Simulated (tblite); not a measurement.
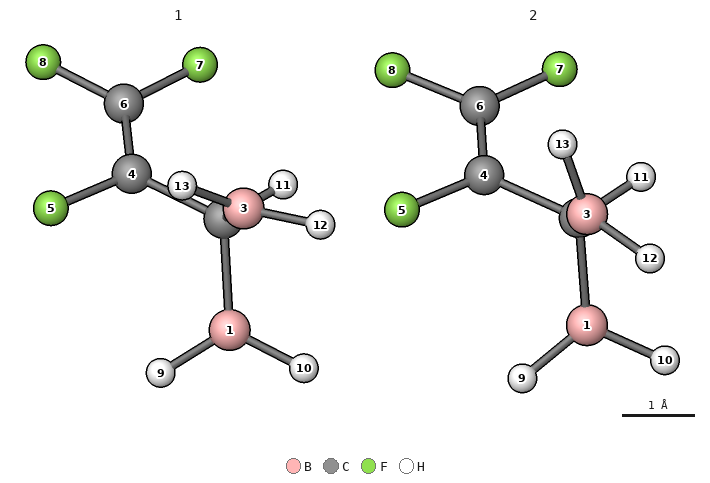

Two geometries of C3H5B2F3, drawn at one scale. One is the start of a relaxation, the other its converged end. A ball-and-stick model, seen from a free direction.

Computed with GFN2-xTB geometry optimisation, gas phase (tblite). 

Which one is relaxed?

Answer. Structure 1 is the relaxed one. After 66 geometry steps the energy has fallen by 12.1 kcal/mol. The largest move after the best rigid fit is that of an H atom, 0.68 Å. By element the largest moves are H 0.68 Å, B 0.22 Å, F 0.14 Å, C 0.05 Å. Among the contacts that change: C–F 1.367 → 1.330 Å, B–H 1.195 → 1.166 Å, C–H 1.119 → 1.093 Å, C–C 1.514 → 1.490 Å. Bond angles that change, for instance: F–C–F 118.3° → 110.6°, C–C–F 119.8° → 126.9°, H–B–H 115.0° → 120.8°. The run took 1.1 s on 1 thread of Intel(R) Xeon(R) Processor @ 2.50GHz, with other jobs on the host.
